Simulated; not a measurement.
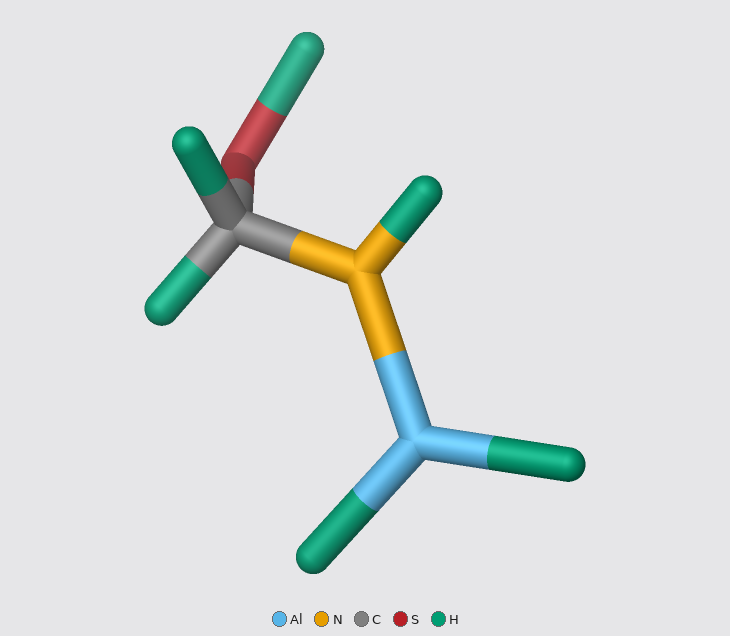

The structure as it stands in the input.

The calculation was set up as follows.

```yaml
crystal:
  periodic: [false, false, false]
  atoms:
    - {symbol: Al, position_ang: [-0.786214, 1.757076, -0.006616]}
    - {symbol: N, position_ang: [-0.363976, 0.097308, 0.467390]}
    - {symbol: C, position_ang: [0.811393, -0.633171, 0.116610]}
    - {symbol: S, position_ang: [0.643262, -1.817094, -1.276683]}
    - {symbol: H, position_ang: [0.316013, 2.572076, -0.796262]}
    - {symbol: H, position_ang: [-2.202885, 2.302179, 0.436702]}
    - {symbol: H, position_ang: [-1.038272, -0.477120, 0.952674]}
    - {symbol: H, position_ang: [1.223741, -1.187280, 0.963022]}
    - {symbol: H, position_ang: [1.587557, 0.052222, -0.231429]}
    - {symbol: H, position_ang: [-0.107717, -2.717298, -0.622406]}
basis:
  gaussian: {orbitals: def2-SVP}
hamiltonian: {xc: {name: PBE}, dispersion: d4}
md: {timestep: 0.5 fs, n_steps: 20, ensemble: nvt_langevin, temperature: 300, initial_velocities: maxwell_boltzmann, friction: 0.01, seed: 156}
```

Command:

```sh
dft run in.yaml --threads 2 --pin off --events-out ev --progress --plain --max-ram 4352MiB
```

Output (its end):

```
mean field -20037.87449729 eV, -736.3783056162 hartree, gradient 1.7e-5 eV, S^2 0.000000; 1 other end points of the search recorded, 0 dependent functions left out
the calculation of the forces begins
reference -20037.87453703 eV, -736.3783070766 hartree; 24, 24 occupied and 70, 70 virtual orbitals, 1076 factors
md step    20: t =    10.00 fs  T =   191.4 K  F+E_penalty+E_count = -20038.07977017 eV  E_kin = 0.247392 eV  (29 SCF iters, 3 dispersion substeps)
Total energy: -20038.07980991 eV, -736.3858507160 hartree
Atom 0 at    -0.761316     1.785879     0.025722 Å, force    -0.543427     0.372461    -0.182224 eV/Å
Atom 1 at    -0.394846     0.092707     0.396888 Å, force    -0.062598     0.029527     0.605627 eV/Å
Atom 2 at     0.793300    -0.629463     0.167877 Å, force    -0.430199    -1.644523    -0.174651 eV/Å
Atom 3 at     0.651836    -1.832326    -1.327174 Å, force     0.157301     0.073836     0.403742 eV/Å
Atom 4 at     0.337675     2.388211    -0.962493 Å, force    -0.084467     0.324012     0.114564 eV/Å
Atom 5 at    -2.189391     2.253438     0.666314 Å, force     0.439386     0.101975    -0.267334 eV/Å
Atom 6 at    -1.075414    -0.464252     0.920174 Å, force    -0.083556    -0.033714     0.027235 eV/Å
Atom 7 at     1.057153    -1.262960     1.043311 Å, force     0.098812    -0.039792    -0.127993 eV/Å
Atom 8 at     1.674163    -0.033426    -0.059846 Å, force     0.351917     0.582550    -0.325721 eV/Å
Atom 9 at    -0.160260    -2.744504    -0.697346 Å, force     0.156831     0.233667    -0.073246 eV/Å
Dipole moment:    -0.097335    -0.010745     0.443645 e Å
```

The calculation finished and met its thresholds.

Time and hardware: the run behind this (10 atoms in its input) took 23 s of wall time on 2 threads of AMD EPYC 9R14. The host was shared, so the time is rough. The program was a development build.
